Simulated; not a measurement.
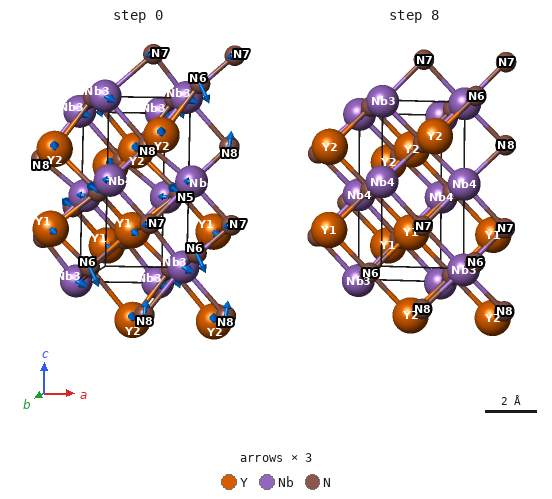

The structure of a crystal of YNbN$_{2}$ (a generated structure, set up in P1) (coarse preliminary run) before (left) and after (right) a relaxation, at one scale. The blue arrows give the displacements (the part carried along by the change of the cell is left out), 3 times their true length.

Style: ball-and-stick. Shown: the cell of the calculation, from a free direction.

These are results of DFT PBE, scalar-relativistic, plane waves, PAW, not measurements.

Input file:
```yaml
crystal:
  lattice:
    - [0.0341198741, 3.2519577948, -0.048448054]
    - [-0.0796567545, -0.0678849667, 4.7597126967]
    - [6.694170266, 0.0682397482, -0.1136986562]
  atoms:
    - { symbol: "Y", position: [0.4791365366, 0.5180389332, 0.263273367] }
    - { symbol: "Y", position: [0.51018222, 0.5292986053, 0.7354235421] }
    - { symbol: Nb, position: [0.9592284512, 0.0184637402, 0.0049663051] }
    - { symbol: Nb, position: [1.0337893863, -0.0097201721, 0.5057610752] }
    - { symbol: "N", position: [0.0306347095, 0.4496009098, 0.4802417159] }
    - { symbol: "N", position: [-0.0365107012, 0.5057645476, 1.03936687] }
    - { symbol: "N", position: [0.5312742655, -0.0130665787, 0.2530545346] }
    - { symbol: "N", position: [0.4922651322, 0.0016200147, 0.7179125901] }
basis:
  ecutwfc: 420
kpoints:
  mp_grid: { grid: [6, 6, 4] }
hamiltonian:
  xc: pbe
scf:
  occupations: { method: gaussian, width: 0.2 }
  lower_state_search: "off"
output:
  forces: true
  stress: true
  eigenvalues: true
relax:
  adjacent_minimum: "off"
  f_tol: 0.025
  max_steps: 60
  cell: { stress_tol: 0.25 }
```

Command:
```bash
dft run input.yaml --threads 1 --pin off --max-ram 2560MiB --backend cpu --events-out ev --progress --plain --runs-dir out
```

Summarise the run.

Answer. The run was cut off at its time limit before the program reported convergence, but its last step already meets the force threshold: the largest component is 0.005 eV/Å against 0.025 eV/Å. The pressure is within 0.01 GPa of its target. After 7 accepted moves (8 points after the start) the energy has fallen by 247 meV per atom. The largest force component goes from 3.8 to 0.005 eV/Å. The pressure goes from 0.48 to 0.01 GPa. The line search rejected the trial step at point 6 of the run, counted from 0. The largest moves relative to the cell, 0.29 Å, are those of N5 and N6. N6 goes along [1 0 −1]. By element the largest moves are N 0.29 Å, Nb 0.18 Å, Y 0.17 Å. The volume changes by −3.5 %, with a 3.252 → 3.288 Å (+1.1 %), b 4.761 → 4.627 Å (−2.8 %), c 6.695 → 6.571 Å (−1.9 %), α 91.9° → 90.0°, β 88.8° → 90.0°, γ 91.7° → 90.0°. Near-neighbour distances that change, for instance: Y2–N6 2.677 → 2.321 Å, Y1–Nb4 3.587 → 3.308 Å, Nb3–N8 2.562 → 2.286 Å, Y1–N5 2.064 → 2.326 Å. Bond angles that change, for instance: Y1–N5–Y2 160.9° → 179.9°, Y1–N5–Y2 161.9° → 179.9°, N5–Y1–N7 103.5° → 90.0°. The space group (tolerance 0.01 Å) goes from P1 (No. 1) to Pmmm (No. 47).

The PBE cell relaxation behind this (8 atoms in its input) was stopped at its time limit after 9.2 min of wall time on one thread of Intel Xeon at 2.5 GHz (Skylake/Cascade Lake), with a peak memory of 0.55 GiB. The host was shared with other jobs. The program was a development build.
